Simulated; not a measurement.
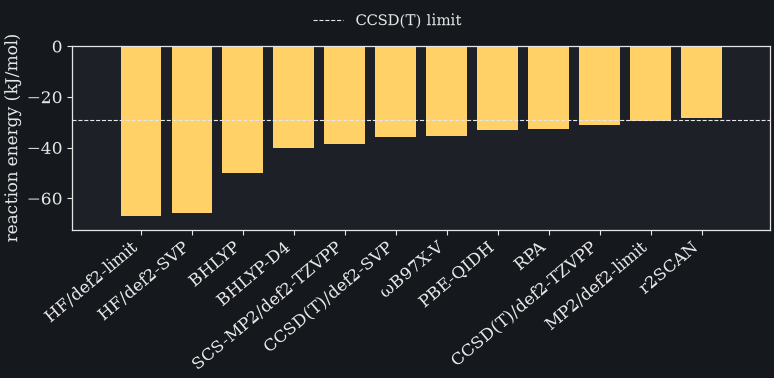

Electronic reaction energy of AlBH₄SeO ([OH][AlH][BH][SeH]) + H₂ ([H][H]) → BH₃Se (B[SeH]) + AlH₃O ([OH][AlH2]) (SMILES in brackets) at several levels (functionals in def2-TZVPP unless a basis is named), isolated molecules at PBE0-D4 triple-zeta geometries, minima by their frequencies, no zero-point or thermal terms. The line is frozen-core CCSD(T) at the basis limit (MP2 extrapolated from triple and quadruple zeta, plus CCSD(T) less MP2 in a smaller set). PBE-QIDH and RPA hold a correlation term that converges slowly with the basis, so part of the distance to the limit is basis error. No dispersion term is added to BHLYP, PBE-QIDH and r2SCAN. The distance of HF/def2-SVP, SCS-MP2/def2-TZVPP, CCSD(T)/def2-SVP and CCSD(T)/def2-TZVPP to the limit includes basis error.

What range do the values span, the line included?

Answer. From −67.0 kJ/mol (HF/def2-limit) to −28.4 kJ/mol (r2SCAN).

What do zero-point energy and temperature add?

Answer. Zero-point change 8.8 kJ/mol; at 298.15 K and 1 bar the CCSD(T) limit plus thermal terms gives an enthalpy of reaction of −25.1 and a free energy of −35.1 kJ/mol (harmonic PBE0-D4 modes, ideal gas).

Note: no scalar relativity up to krypton; outer-core shells are correlated without core-valence functions, which makes the correlated values less sure; one conformer of each flexible molecule.
